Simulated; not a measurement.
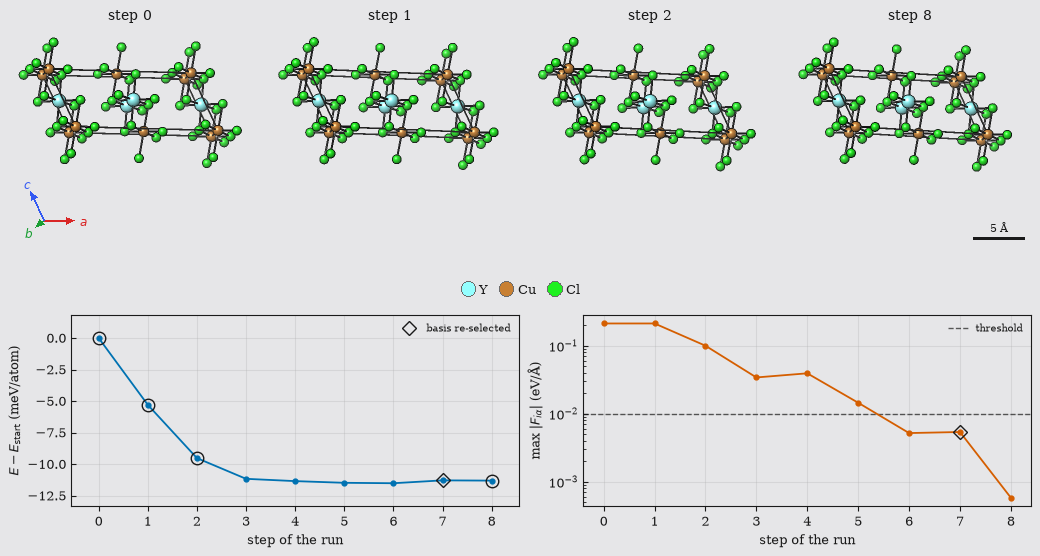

Frames of a relaxation of crystalline YCuCl$_{4}$ (built on the CaPbI4-12 type type), marked on the history of the run. The picture is a ball-and-stick view of the conventional cell (2 times the calculation's cell), seen from a free direction. Lengths and directions refer to the drawn axes.

These are results of DFT, r2SCAN+rVV10, plane waves, PAW, not measurements.

The input:
```yaml
crystal:
  lattice:
    - [7.2319349475, -1.8888001642, 0.3024966171]
    - [7.2319349475, 1.8888001642, 0.3024966171]
    - [-3.0698611245, 0.0, 5.5202313643]
  atoms:
    - { symbol: "Y", position: [0.5, 0.5, 0.5] }
    - { symbol: Cu, position: [0.0, 0.0, 0.0] }
    - { symbol: Cl, position: [0.6016181439, 0.6016181439, 0.2497584823] }
    - { symbol: Cl, position: [0.1225879161, 0.1225879161, 0.7717217989] }
    - { symbol: Cl, position: [0.3983818561, 0.3983818561, 0.7502415177] }
    - { symbol: Cl, position: [0.8774120839, 0.8774120839, 0.2282782011] }
kpoints:
  mp_grid: { grid: [6, 6, 4] }
hamiltonian:
  xc: r2scan
  dispersion: rvv10
scf:
  occupations: { method: fermi_dirac, width: 0.03 }
relax:
  f_tol: 0.01
  cell: {}
  max_steps: 120
output:
  write_density: true
  write_potential: true
  elf: true
  volumetric_format: npy
```

Run as
```bash
dft run input.yaml --threads 2 --pin off --max-ram 2211MiB --backend cpu --events-out ev --progress --plain --runs-dir out
```

**Describe the path.**

The run was cut off at its time limit before the relaxation converged, so the last structure is only a point on the way. The energy falls by 11.3 meV per atom in 7 accepted moves (8 points after the start). The largest force component goes from 0.21 to 0.00058 eV/Å. Pressure: 0.86 GPa at the start and 0.00 GPa at the end. The SCF was repeated once at an unchanged geometry on a basis and grid sized afresh for the cell, which shifted the energy by 0.2 meV per atom at most. The largest moves relative to the cell, 0.15 Å, are those of Cl3 and Cl5. Cl5 goes along [2 0 1]. Cu and Y stay in place. The drawn cell changes as follows: a 14.315 → 13.305 Å (−7.1 %), b 3.778 → 3.827 Å (+1.3 %), c 6.316 → 6.349 Å (+0.5 %), β 115.4° → 116.9°; the volume changes by −6.5 %. Near-neighbour distances that change, for instance: Cu2–Cl3 2.477 → 2.523 Å, Cu2–Cl4 2.743 → 2.703 Å, Y1–Cl4 2.632 → 2.648 Å, Y1–Cl3 2.598 → 2.607 Å. The space group stays C2/m (No. 12). The run took 12 min on 2 threads of Intel(R) Xeon(R) Processor @ 2.50GHz (Skylake/Cascade Lake), on a shared host, peak memory 1.7 GiB. From step 0 to 1: Cl atoms move most (0.10 Å), volume −2.9 %, energy −5.3 meV per atom. From step 1 to 2: Cl atoms move most (0.03 Å), volume −1.7 %, energy −4.2 meV per atom. From step 2 to 8: Cl atoms move most (0.05 Å), volume −2.1 %, energy −1.8 meV per atom.
